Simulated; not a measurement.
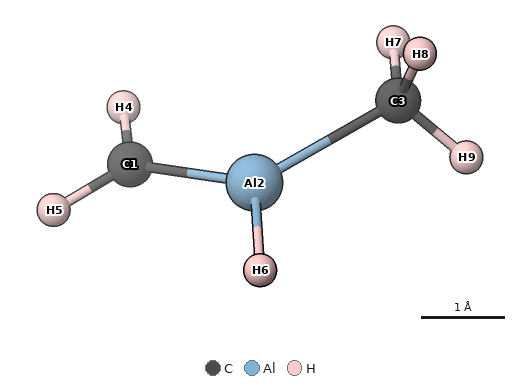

Figure 1. The starting structure (ball-and-stick view, seen at a tilt; atoms are numbered from 1 in the order of the input). Sticks mark near contacts. Bond lengths as drawn: Al–C 1.85 to 2.03 Å, Al–H 1.65 Å and C–H 1.10 Å.

Molecular dynamics of C2H6Al (charge −1) (part 1 of 5)

- system: C2H6Al, charge −1
- method: UKS B3LYP/6-31G

It belongs to a series of runs on one base structure; here: dynamics from the start. Figures and captions count atoms from 1; the log counts them from 0 in places.

### Input file
```yaml
crystal:
  periodic: [false, false, false]
  atoms:
    - { symbol: C, position_ang: [-1.01116, 0.928051, -1.349714] }
    - { symbol: Al, position_ang: [0.162839, 0.669164, 0.057787] }
    - { symbol: C, position_ang: [0.599605, -1.123086, 0.911629] }
    - { symbol: H, position_ang: [-1.574588, 0.128413, -1.845392] }
    - { symbol: H, position_ang: [-1.225516, 1.909153, -1.789079] }
    - { symbol: H, position_ang: [0.988444, 1.91178, 0.772961] }
    - { symbol: H, position_ang: [0.048061, -1.941278, 0.424953] }
    - { symbol: H, position_ang: [1.67434, -1.351047, 0.835589] }
    - { symbol: H, position_ang: [0.337974, -1.13114, 1.981265] }
total_charge: -1
magnetization:
  spin_polarized: true
basis:
  gaussian: { orbitals: "6-31G" }
hamiltonian:
  xc: b3lyp
md:
  timestep: 0.5
  n_steps: 150
  ensemble: nve
  temperature: 400.0
  initial_velocities: maxwell_boltzmann
  seed: 141399
```

Run as:
```bash
dft run input.yaml --threads 1 --pin off --max-ram 2048MiB --backend cpu --events-out ev --progress --plain --runs-dir out
```

### Log
```
Engine: dft, aarch64-unknown-linux-gnu
Functional definition: B3LYP
  parameter a0 = 0.2
  parameter ax = 0.72
  parameter ac = 0.81
  exchange = (1 - a0 - ax)*slater_x + ax*b88_x + a0*exact_x
  correlation = (1 - ac)*vwn_rpa_c + ac*lyp_c
625 factors; integrals over basis functions are off by at most 2.1e-4 eV
mean field evaluation 1: about -8761.5579 eV, gradient 3.3e1 eV
mean field evaluation 2: about -8746.3591 eV, gradient 5.2e1 eV
mean field evaluation 4: about -8767.5230 eV, gradient 3.7e0 eV
mean field evaluation 8: about -8767.5871 eV, gradient 5.0e-2 eV
mean field evaluation 16: about -8767.3766 eV, gradient 1.6e0 eV
mean field -8767.58712068 eV, -322.2028838009 hartree, gradient 1.5e-5 eV, S^2 0.000000; 1 other end points of the search recorded, 0 dependent functions left out
the calculation of the forces begins
reference -8767.58738490 eV, -322.2028935111 hartree; 16, 16 occupied and 27, 27 virtual orbitals, 625 factors
md step     0: t =     0.00 fs  T =   400.0 K  F+E_penalty+E_count = -8767.58712068 eV  E_kin = 0.361928 eV  conserved = -8767.22519268 eV  (31 SCF iters)
these checks for a lower state are left out or cut short: starts, cluster_reference, orbital_swaps, neighbouring_geometries, increment
625 factors; integrals over basis functions are off by at most 2.1e-4 eV
mean field -8767.57921334 eV, -322.2025932117 hartree, gradient 1.5e-5 eV, S^2 0.000000; 0 other end points of the search recorded, 0 dependent functions left out
the calculation of the forces begins
reference -8767.57947783 eV, -322.2026029314 hartree; 16, 16 occupied and 27, 27 virtual orbitals, 625 factors
md step     1: t =     0.50 fs  T =   391.5 K  F+E_penalty+E_count = -8767.57921334 eV  E_kin = 0.354211 eV  conserved = -8767.22500274 eV  (27 SCF iters)
[... from here on the SCF iterations and repeated set-up lines of each step are left out, up to the last step ...]
md step     2: t =     1.00 fs  T =   368.7 K  F+E_penalty+E_count = -8767.55827554 eV  E_kin = 0.333619 eV  conserved = -8767.22465641 eV  (27 SCF iters)
md step     3: t =     1.50 fs  T =   337.4 K  F+E_penalty+E_count = -8767.52953983 eV  E_kin = 0.305276 eV  conserved = -8767.22426358 eV  (27 SCF iters)
md step     4: t =     2.00 fs  T =   304.1 K  F+E_penalty+E_count = -8767.49909691 eV  E_kin = 0.275183 eV  conserved = -8767.22391404 eV  (27 SCF iters)
md step     5: t =     2.50 fs  T =   274.9 K  F+E_penalty+E_count = -8767.47244241 eV  E_kin = 0.248773 eV  conserved = -8767.22366903 eV  (24 SCF iters)
md step     6: t =     3.00 fs  T =   254.1 K  F+E_penalty+E_count = -8767.45346111 eV  E_kin = 0.229899 eV  conserved = -8767.22356242 eV  (24 SCF iters)
md step     7: t =     3.50 fs  T =   243.4 K  F+E_penalty+E_count = -8767.44384839 eV  E_kin = 0.220242 eV  conserved = -8767.22360595 eV  (24 SCF iters)
md step     8: t =     4.00 fs  T =   242.2 K  F+E_penalty+E_count = -8767.44290975 eV  E_kin = 0.219118 eV  conserved = -8767.22379135 eV  (25 SCF iters)
md step     9: t =     4.50 fs  T =   247.1 K  F+E_penalty+E_count = -8767.44771256 eV  E_kin = 0.223625 eV  conserved = -8767.22408718 eV  (27 SCF iters)
md step    10: t =     5.00 fs  T =   253.3 K  F+E_penalty+E_count = -8767.45362685 eV  E_kin = 0.229193 eV  conserved = -8767.22443427 eV  (26 SCF iters)
md step    11: t =     5.50 fs  T =   254.8 K  F+E_penalty+E_count = -8767.45531791 eV  E_kin = 0.230576 eV  conserved = -8767.22474229 eV  (26 SCF iters)
md step    12: t =     6.00 fs  T =   246.8 K  F+E_penalty+E_count = -8767.44820162 eV  E_kin = 0.223301 eV  conserved = -8767.22490069 eV  (26 SCF iters)
md step    13: t =     6.50 fs  T =   226.9 K  F+E_penalty+E_count = -8767.43015997 eV  E_kin = 0.205348 eV  conserved = -8767.22481233 eV  (26 SCF iters)
md step    14: t =     7.00 fs  T =   197.3 K  F+E_penalty+E_count = -8767.40296329 eV  E_kin = 0.178511 eV  conserved = -8767.22445200 eV  (26 SCF iters)
md step    15: t =     7.50 fs  T =   164.2 K  F+E_penalty+E_count = -8767.37252491 eV  E_kin = 0.148605 eV  conserved = -8767.22392003 eV  (26 SCF iters)
md step    16: t =     8.00 fs  T =   136.8 K  F+E_penalty+E_count = -8767.34724606 eV  E_kin = 0.123810 eV  conserved = -8767.22343642 eV  (25 SCF iters)
md step    17: t =     8.50 fs  T =   123.1 K  F+E_penalty+E_count = -8767.33463046 eV  E_kin = 0.111392 eV  conserved = -8767.22323840 eV  (23 SCF iters)
md step    18: t =     9.00 fs  T =   126.3 K  F+E_penalty+E_count = -8767.33772122 eV  E_kin = 0.114288 eV  conserved = -8767.22343309 eV  (24 SCF iters)
md step    19: t =     9.50 fs  T =   143.2 K  F+E_penalty+E_count = -8767.35351268 eV  E_kin = 0.129590 eV  conserved = -8767.22392258 eV  (24 SCF iters)
md step    20: t =    10.00 fs  T =   165.7 K  F+E_penalty+E_count = -8767.37440574 eV  E_kin = 0.149934 eV  conserved = -8767.22447193 eV  (26 SCF iters)
md step    21: t =    10.50 fs  T =   184.4 K  F+E_penalty+E_count = -8767.39173407 eV  E_kin = 0.166878 eV  conserved = -8767.22485587 eV  (26 SCF iters)
md step    22: t =    11.00 fs  T =   192.6 K  F+E_penalty+E_count = -8767.39922922 eV  E_kin = 0.174265 eV  conserved = -8767.22496394 eV  (26 SCF iters)
md step    23: t =    11.50 fs  T =   187.9 K  F+E_penalty+E_count = -8767.39482240 eV  E_kin = 0.170010 eV  conserved = -8767.22481263 eV  (26 SCF iters)
md step    24: t =    12.00 fs  T =   172.4 K  F+E_penalty+E_count = -8767.38052268 eV  E_kin = 0.156028 eV  conserved = -8767.22449478 eV  (32 SCF iters)
md step    25: t =    12.50 fs  T =   151.4 K  F+E_penalty+E_count = -8767.36106570 eV  E_kin = 0.136945 eV  conserved = -8767.22412098 eV  (26 SCF iters)
md step    26: t =    13.00 fs  T =   130.9 K  F+E_penalty+E_count = -8767.34220203 eV  E_kin = 0.118417 eV  conserved = -8767.22378459 eV  (26 SCF iters)
md step    27: t =    13.50 fs  T =   116.8 K  F+E_penalty+E_count = -8767.32919803 eV  E_kin = 0.105649 eV  conserved = -8767.22354950 eV  (24 SCF iters)
md step    28: t =    14.00 fs  T =   113.1 K  F+E_penalty+E_count = -8767.32577375 eV  E_kin = 0.102322 eV  conserved = -8767.22345148 eV  (24 SCF iters)
md step    29: t =    14.50 fs  T =   121.6 K  F+E_penalty+E_count = -8767.33348610 eV  E_kin = 0.109982 eV  conserved = -8767.22350414 eV  (24 SCF iters)
md step    30: t =    15.00 fs  T =   141.2 K  F+E_penalty+E_count = -8767.35149444 eV  E_kin = 0.127794 eV  conserved = -8767.22370085 eV  (24 SCF iters)
md step    31: t =    15.50 fs  T =   168.7 K  F+E_penalty+E_count = -8767.37667630 eV  E_kin = 0.152663 eV  conserved = -8767.22401328 eV  (25 SCF iters)
md step    32: t =    16.00 fs  T =   198.6 K  F+E_penalty+E_count = -8767.40411531 eV  E_kin = 0.179729 eV  conserved = -8767.22438633 eV  (26 SCF iters)
md step    33: t =    16.50 fs  T =   224.7 K  F+E_penalty+E_count = -8767.42802353 eV  E_kin = 0.203288 eV  conserved = -8767.22473564 eV  (26 SCF iters)
md step    34: t =    17.00 fs  T =   241.1 K  F+E_penalty+E_count = -8767.44311545 eV  E_kin = 0.218161 eV  conserved = -8767.22495405 eV  (26 SCF iters)
md step    35: t =    17.50 fs  T =   244.6 K  F+E_penalty+E_count = -8767.44628032 eV  E_kin = 0.221339 eV  conserved = -8767.22494088 eV  (26 SCF iters)
md step    36: t =    18.00 fs  T =   235.9 K  F+E_penalty+E_count = -8767.43807691 eV  E_kin = 0.213422 eV  conserved = -8767.22465518 eV  (26 SCF iters)
md step    37: t =    18.50 fs  T =   220.0 K  F+E_penalty+E_count = -8767.42325100 eV  E_kin = 0.199082 eV  conserved = -8767.22416924 eV  (26 SCF iters)
md step    38: t =    19.00 fs  T =   205.4 K  F+E_penalty+E_count = -8767.40950792 eV  E_kin = 0.185831 eV  conserved = -8767.22367697 eV  (26 SCF iters)
md step    39: t =    19.50 fs  T =   200.1 K  F+E_penalty+E_count = -8767.40450106 eV  E_kin = 0.181086 eV  conserved = -8767.22341457 eV  (25 SCF iters)
md step    40: t =    20.00 fs  T =   208.6 K  F+E_penalty+E_count = -8767.41226872 eV  E_kin = 0.188747 eV  conserved = -8767.22352164 eV  (25 SCF iters)
md step    41: t =    20.50 fs  T =   229.0 K  F+E_penalty+E_count = -8767.43115831 eV  E_kin = 0.207211 eV  conserved = -8767.22394686 eV  (24 SCF iters)
md step    42: t =    21.00 fs  T =   254.3 K  F+E_penalty+E_count = -8767.45459079 eV  E_kin = 0.230108 eV  conserved = -8767.22448290 eV  (26 SCF iters)
md step    43: t =    21.50 fs  T =   275.5 K  F+E_penalty+E_count = -8767.47416219 eV  E_kin = 0.249263 eV  conserved = -8767.22489937 eV  (26 SCF iters)
md step    44: t =    22.00 fs  T =   285.3 K  F+E_penalty+E_count = -8767.48316468 eV  E_kin = 0.258105 eV  conserved = -8767.22505929 eV  (26 SCF iters)
md step    45: t =    22.50 fs  T =   280.5 K  F+E_penalty+E_count = -8767.47876786 eV  E_kin = 0.253815 eV  conserved = -8767.22495273 eV  (26 SCF iters)
md step    46: t =    23.00 fs  T =   262.6 K  F+E_penalty+E_count = -8767.46229812 eV  E_kin = 0.237641 eV  conserved = -8767.22465746 eV  (26 SCF iters)
md step    47: t =    23.50 fs  T =   236.3 K  F+E_penalty+E_count = -8767.43812960 eV  E_kin = 0.213848 eV  conserved = -8767.22428114 eV  (26 SCF iters)
md step    48: t =    24.00 fs  T =   207.9 K  F+E_penalty+E_count = -8767.41203697 eV  E_kin = 0.188116 eV  conserved = -8767.22392114 eV  (26 SCF iters)
md step    49: t =    24.50 fs  T =   183.5 K  F+E_penalty+E_count = -8767.38964765 eV  E_kin = 0.166000 eV  conserved = -8767.22364757 eV  (25 SCF iters)
md step    50: t =    25.00 fs  T =   167.7 K  F+E_penalty+E_count = -8767.37528465 eV  E_kin = 0.151782 eV  conserved = -8767.22350285 eV  (37 SCF iters)
md step    51: t =    25.50 fs  T =   163.3 K  F+E_penalty+E_count = -8767.37124332 eV  E_kin = 0.147736 eV  conserved = -8767.22350692 eV  (25 SCF iters)
md step    52: t =    26.00 fs  T =   170.0 K  F+E_penalty+E_count = -8767.37745093 eV  E_kin = 0.153791 eV  conserved = -8767.22365965 eV  (26 SCF iters)
md step    53: t =    26.50 fs  T =   185.2 K  F+E_penalty+E_count = -8767.39147385 eV  E_kin = 0.167534 eV  conserved = -8767.22394005 eV  (26 SCF iters)
md step    54: t =    27.00 fs  T =   204.0 K  F+E_penalty+E_count = -8767.40888937 eV  E_kin = 0.184589 eV  conserved = -8767.22430040 eV  (26 SCF iters)
md step    55: t =    27.50 fs  T =   220.4 K  F+E_penalty+E_count = -8767.42409203 eV  E_kin = 0.199430 eV  conserved = -8767.22466174 eV  (26 SCF iters)
md step    56: t =    28.00 fs  T =   228.4 K  F+E_penalty+E_count = -8767.43158375 eV  E_kin = 0.206666 eV  conserved = -8767.22491817 eV  (26 SCF iters)
md step    57: t =    28.50 fs  T =   224.0 K  F+E_penalty+E_count = -8767.42765102 eV  E_kin = 0.202692 eV  conserved = -8767.22495868 eV  (26 SCF iters)
md step    58: t =    29.00 fs  T =   207.0 K  F+E_penalty+E_count = -8767.41203432 eV  E_kin = 0.187316 eV  conserved = -8767.22471846 eV  (27 SCF iters)
md step    59: t =    29.50 fs  T =   181.9 K  F+E_penalty+E_count = -8767.38881431 eV  E_kin = 0.164575 eV  conserved = -8767.22423959 eV  (26 SCF iters)
md step    60: t =    30.00 fs  T =   156.9 K  F+E_penalty+E_count = -8767.36563175 eV  E_kin = 0.141934 eV  conserved = -8767.22369818 eV  (26 SCF iters)
md step    61: t =    30.50 fs  T =   141.0 K  F+E_penalty+E_count = -8767.35092464 eV  E_kin = 0.127581 eV  conserved = -8767.22334371 eV  (26 SCF iters)
md step    62: t =    31.00 fs  T =   140.1 K  F+E_penalty+E_count = -8767.35015174 eV  E_kin = 0.126793 eV  conserved = -8767.22335884 eV  (24 SCF iters)
md step    63: t =    31.50 fs  T =   154.0 K  F+E_penalty+E_count = -8767.36308104 eV  E_kin = 0.139345 eV  conserved = -8767.22373563 eV  (24 SCF iters)
md step    64: t =    32.00 fs  T =   176.4 K  F+E_penalty+E_count = -8767.38391040 eV  E_kin = 0.159629 eV  conserved = -8767.22428141 eV  (27 SCF iters)
md step    65: t =    32.50 fs  T =   198.3 K  F+E_penalty+E_count = -8767.40413934 eV  E_kin = 0.179392 eV  conserved = -8767.22474771 eV  (26 SCF iters)
md step    66: t =    33.00 fs  T =   211.5 K  F+E_penalty+E_count = -8767.41633233 eV  E_kin = 0.191364 eV  conserved = -8767.22496876 eV  (27 SCF iters)
md step    67: t =    33.50 fs  T =   212.0 K  F+E_penalty+E_count = -8767.41672604 eV  E_kin = 0.191812 eV  conserved = -8767.22491369 eV  (26 SCF iters)
md step    68: t =    34.00 fs  T =   200.2 K  F+E_penalty+E_count = -8767.40583295 eV  E_kin = 0.181180 eV  conserved = -8767.22465323 eV  (27 SCF iters)
md step    69: t =    34.50 fs  T =   180.3 K  F+E_penalty+E_count = -8767.38745988 eV  E_kin = 0.163163 eV  conserved = -8767.22429649 eV  (27 SCF iters)
md step    70: t =    35.00 fs  T =   158.2 K  F+E_penalty+E_count = -8767.36705476 eV  E_kin = 0.143110 eV  conserved = -8767.22394433 eV  (27 SCF iters)
md step    71: t =    35.50 fs  T =   139.7 K  F+E_penalty+E_count = -8767.35010856 eV  E_kin = 0.126438 eV  conserved = -8767.22367017 eV  (26 SCF iters)
md step    72: t =    36.00 fs  T =   129.8 K  F+E_penalty+E_count = -8767.34094936 eV  E_kin = 0.117431 eV  conserved = -8767.22351879 eV  (25 SCF iters)
md step    73: t =    36.50 fs  T =   130.9 K  F+E_penalty+E_count = -8767.34198215 eV  E_kin = 0.118471 eV  conserved = -8767.22351157 eV  (24 SCF iters)
md step    74: t =    37.00 fs  T =   143.3 K  F+E_penalty+E_count = -8767.35331702 eV  E_kin = 0.129667 eV  conserved = -8767.22365037 eV  (25 SCF iters)
md step    75: t =    37.50 fs  T =   164.5 K  F+E_penalty+E_count = -8767.37273910 eV  E_kin = 0.148822 eV  conserved = -8767.22391736 eV  (25 SCF iters)
md step    76: t =    38.00 fs  T =   189.8 K  F+E_penalty+E_count = -8767.39602879 eV  E_kin = 0.171760 eV  conserved = -8767.22426887 eV  (26 SCF iters)
md step    77: t =    38.50 fs  T =   213.4 K  F+E_penalty+E_count = -8767.41769719 eV  E_kin = 0.193065 eV  conserved = -8767.22463215 eV  (26 SCF iters)
md step    78: t =    39.00 fs  T =   229.1 K  F+E_penalty+E_count = -8767.43217927 eV  E_kin = 0.207272 eV  conserved = -8767.22490769 eV  (26 SCF iters)
md step    79: t =    39.50 fs  T =   232.6 K  F+E_penalty+E_count = -8767.43540916 eV  E_kin = 0.210420 eV  conserved = -8767.22498947 eV  (36 SCF iters)
md step    80: t =    40.00 fs  T =   222.8 K  F+E_penalty+E_count = -8767.42643236 eV  E_kin = 0.201624 eV  conserved = -8767.22480856 eV  (26 SCF iters)
md step    81: t =    40.50 fs  T =   203.3 K  F+E_penalty+E_count = -8767.40837789 eV  E_kin = 0.183989 eV  conserved = -8767.22438849 eV  (26 SCF iters)
md step    82: t =    41.00 fs  T =   181.4 K  F+E_penalty+E_count = -8767.38797807 eV  E_kin = 0.164102 eV  conserved = -8767.22387628 eV  (26 SCF iters)
md step    83: t =    41.50 fs  T =   165.5 K  F+E_penalty+E_count = -8767.37325176 eV  E_kin = 0.149754 eV  conserved = -8767.22349730 eV  (25 SCF iters)
md step    84: t =    42.00 fs  T =   162.1 K  F+E_penalty+E_count = -8767.37006980 eV  E_kin = 0.146633 eV  conserved = -8767.22343682 eV  (25 SCF iters)
md step    85: t =    42.50 fs  T =   172.0 K  F+E_penalty+E_count = -8767.37938699 eV  E_kin = 0.155667 eV  conserved = -8767.22371952 eV  (24 SCF iters)
md step    86: t =    43.00 fs  T =   190.8 K  F+E_penalty+E_count = -8767.39687038 eV  E_kin = 0.172676 eV  conserved = -8767.22419418 eV  (26 SCF iters)
md step    87: t =    43.50 fs  T =   210.5 K  F+E_penalty+E_count = -8767.41514147 eV  E_kin = 0.190504 eV  conserved = -8767.22463777 eV  (26 SCF iters)
md step    88: t =    44.00 fs  T =   223.5 K  F+E_penalty+E_count = -8767.42714314 eV  E_kin = 0.202259 eV  conserved = -8767.22488440 eV  (26 SCF iters)
md step    89: t =    44.50 fs  T =   225.3 K  F+E_penalty+E_count = -8767.42873334 eV  E_kin = 0.203848 eV  conserved = -8767.22488517 eV  (26 SCF iters)
md step    90: t =    45.00 fs  T =   215.4 K  F+E_penalty+E_count = -8767.41955690 eV  E_kin = 0.194870 eV  conserved = -8767.22468734 eV  (26 SCF iters)
md step    91: t =    45.50 fs  T =   196.8 K  F+E_penalty+E_count = -8767.40242624 eV  E_kin = 0.178046 eV  conserved = -8767.22438059 eV  (26 SCF iters)
md step    92: t =    46.00 fs  T =   174.5 K  F+E_penalty+E_count = -8767.38198043 eV  E_kin = 0.157927 eV  conserved = -8767.22405370 eV  (26 SCF iters)
md step    93: t =    46.50 fs  T =   154.2 K  F+E_penalty+E_count = -8767.36328665 eV  E_kin = 0.139511 eV  conserved = -8767.22377570 eV  (26 SCF iters)
md step    94: t =    47.00 fs  T =   140.5 K  F+E_penalty+E_count = -8767.35071194 eV  E_kin = 0.127119 eV  conserved = -8767.22359322 eV  (25 SCF iters)
md step    95: t =    47.50 fs  T =   136.6 K  F+E_penalty+E_count = -8767.34713854 eV  E_kin = 0.123605 eV  conserved = -8767.22353375 eV  (24 SCF iters)
md step    96: t =    48.00 fs  T =   143.5 K  F+E_penalty+E_count = -8767.35349284 eV  E_kin = 0.129884 eV  conserved = -8767.22360885 eV  (25 SCF iters)
md step    97: t =    48.50 fs  T =   160.0 K  F+E_penalty+E_count = -8767.36855897 eV  E_kin = 0.144746 eV  conserved = -8767.22381267 eV  (26 SCF iters)
md step    98: t =    49.00 fs  T =   182.3 K  F+E_penalty+E_count = -8767.38910011 eV  E_kin = 0.164984 eV  conserved = -8767.22411634 eV  (26 SCF iters)
md step    99: t =    49.50 fs  T =   205.5 K  F+E_penalty+E_count = -8767.41036174 eV  E_kin = 0.185900 eV  conserved = -8767.22446195 eV  (26 SCF iters)
md step   100: t =    50.00 fs  T =   223.6 K  F+E_penalty+E_count = -8767.42703752 eV  E_kin = 0.202277 eV  conserved = -8767.22476065 eV  (26 SCF iters)
md step   101: t =    50.50 fs  T =   231.9 K  F+E_penalty+E_count = -8767.43469439 eV  E_kin = 0.209789 eV  conserved = -8767.22490546 eV  (26 SCF iters)
md step   102: t =    51.00 fs  T =   228.3 K  F+E_penalty+E_count = -8767.43142033 eV  E_kin = 0.206612 eV  conserved = -8767.22480790 eV  (26 SCF iters)
md step   103: t =    51.50 fs  T =   215.1 K  F+E_penalty+E_count = -8767.41910642 eV  E_kin = 0.194651 eV  conserved = -8767.22445582 eV  (26 SCF iters)
md step   104: t =    52.00 fs  T =   198.4 K  F+E_penalty+E_count = -8767.40350937 eV  E_kin = 0.179550 eV  conserved = -8767.22395916 eV  (26 SCF iters)
```

The B3LYP/6-31G dynamics run behind this (9 atoms in its input) took 6.2 min of wall time on one thread (processor not recorded). The program was a development build.
